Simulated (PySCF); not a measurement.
# GaCl (charge +1, doublet): what the fields show

| atom | x (Å) | y (Å) | z (Å) |
| --- | --- | --- | --- |
| Ga | 0.0000 | 0.0000 | -0.7199 |
| Cl | 0.0000 | 0.0000 | 1.4191 |

Computed with PBE0/cc-pVDZ(-PP), non-relativistic Hamiltonian with scalar-relativistic core potentials where named, at a bond length of 2.139 Å (PySCF).

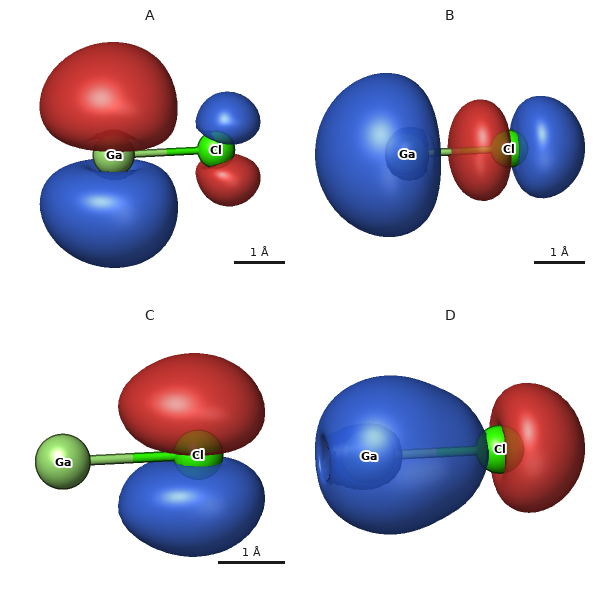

Figure 1. Four frontier β-spin orbitals, each drawn at the value that holds 80 % of its norm (blue and red are the two phases), in no order; of a degenerate pair one member is drawn.

Name the orbitals and rank them from lowest to highest energy.

Orbital D: σ, occupied in this spin, −18.48 eV; shared between the atoms (Ga 45 %, Cl 55 %).
Orbital C: π, occupied in this spin, −15.72 eV; mainly on Cl (95 %).
Orbital B: σ, empty in this spin, −12.21 eV; shared between the atoms (Ga 65 %, Cl 35 %).
Orbital A: π, empty in this spin, −7.60 eV; mainly on Ga (95 %).

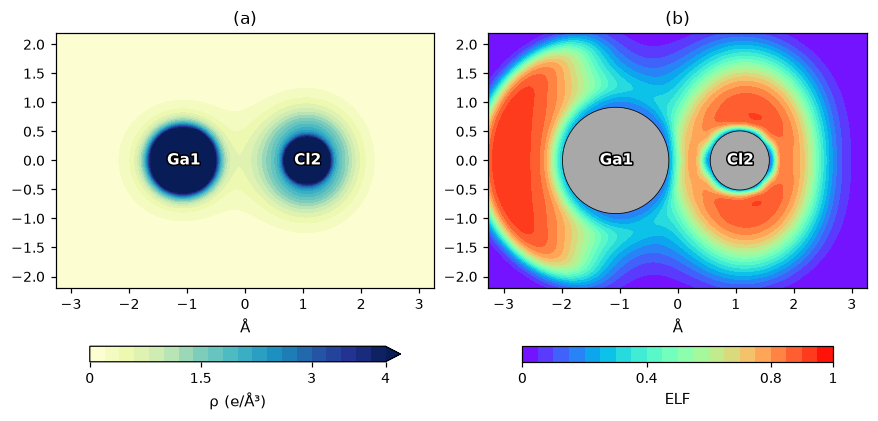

Figure 2. (a) electron density; (b) electron localisation function on a plane that holds the molecular axis. Grey discs cover the atomic cores in the ELF map.

What do the fields say about this system?

- The plane passes through Ga and Cl nuclei.
- Ga–Cl (2.14 Å): the density is about 0.65 e/Å³ at the midpoint; the ELF peaks at about 0.75 in the valence shell of Cl, 0.9 Å from its nucleus, and is about 0.50 at the midpoint.
- The ELF also peaks beside Cl2, away from the bonds: non-bonding electrons, paired or unpaired.

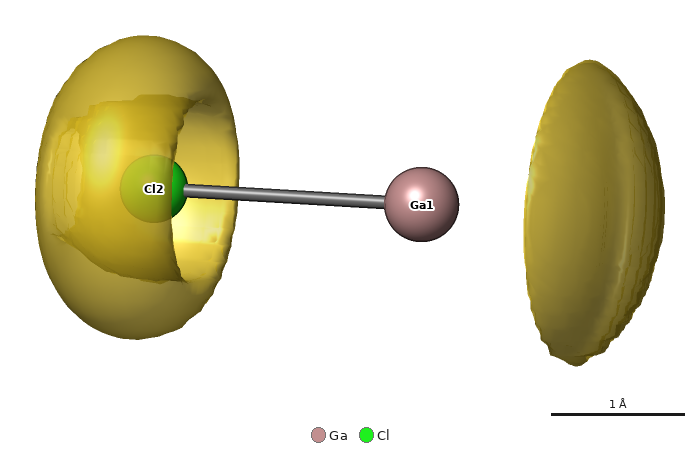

Figure 3. Isosurface of the electron localisation function at 0.85 (yellow), seen from one side. Only the valence region is drawn (cores and ρ < 0.01 e/Å³ removed).

What do the ELF domains correspond to?

The ELF exceeds this value in one lobe on Ga, pointing away from the bonds (non-bonding electrons) and one region wrapped around Cl (its valence shell).
